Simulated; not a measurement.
System: C$_{2}$H$_{5}$AlCl$_{2}$.

| atom | x (Å) | y (Å) | z (Å) |
| --- | --- | --- | --- |
| Al | -0.9259 | -1.0806 | 0.7647 |
| C | -0.1336 | 0.6154 | 0.2582 |
| C | 0.9138 | 0.5612 | -0.8520 |
| H | 0.5004 | 0.1572 | -1.7788 |
| Cl | -2.3877 | -1.1952 | 2.2563 |
| Cl | -0.3643 | -2.8773 | -0.1478 |
| H | 0.2869 | 1.0556 | 1.1711 |
| H | -0.9593 | 1.2840 | -0.0153 |
| H | 1.3109 | 1.5550 | -1.0761 |
| H | 1.7589 | -0.0754 | -0.5802 |

The reactant side of a reaction path; geometry: PBE0-D4/def2-TZVP.

Level of theory: RKS PBE0-D4/def2-TZVPP.

Q: Predict the electron density and electron localisation function between the atoms.

A: C–C (1.53 Å): ρ at the midpoint is about 1.6 e/Å³; the ELF peaks at about 0.95 between the atoms, as expected for localised, covalent bonding.
C–Al (1.94 Å): the density is about 0.75 e/Å³ at the midpoint; the ELF peaks at about 0.95 between the atoms (a polar covalent bond).
Al–Cl (2.09 Å): ρ is about 0.75 e/Å³ halfway; the ELF peaks at about 0.85 in the valence shell of Cl, 0.9 Å from its nucleus, and is about 0.80 at the midpoint.
C–H (1.09 Å): the density is about 2 e/Å³ at the midpoint; the ELF climbs to about 1 towards the hydrogen, as it does in any bond to H; a covalent bond by its length.

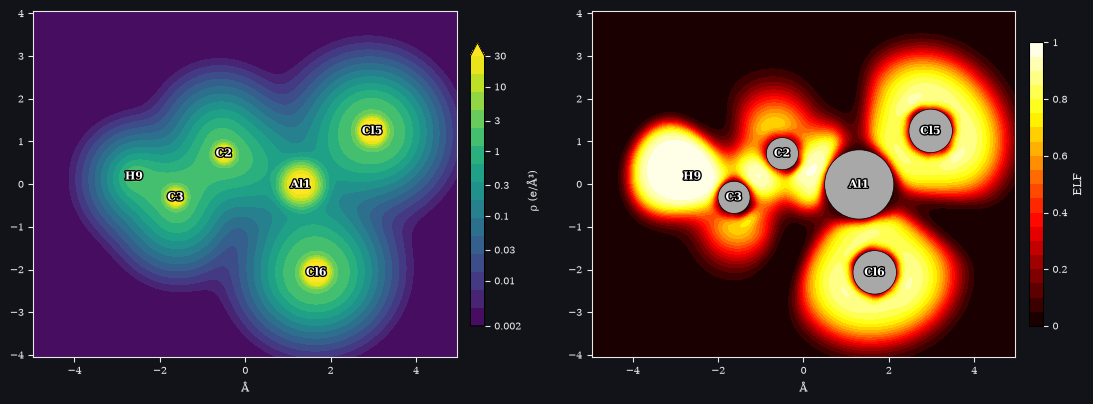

Computed electron density and electron localisation function on the plane of atoms C2, C3 and H9, in this order. Grey discs cover the atomic cores in the ELF map. 

Time and hardware: the PBE0-D4/def2-TZVPP run behind this (10 atoms in its input) took 7.5 s (wall time) on 4 threads of Intel Xeon at 2.5 GHz. Command: `dft run in.yaml --threads 4 --pin off --events-out ev --progress --plain --max-ram 9574MiB`. The host was shared, and the program was a development build.
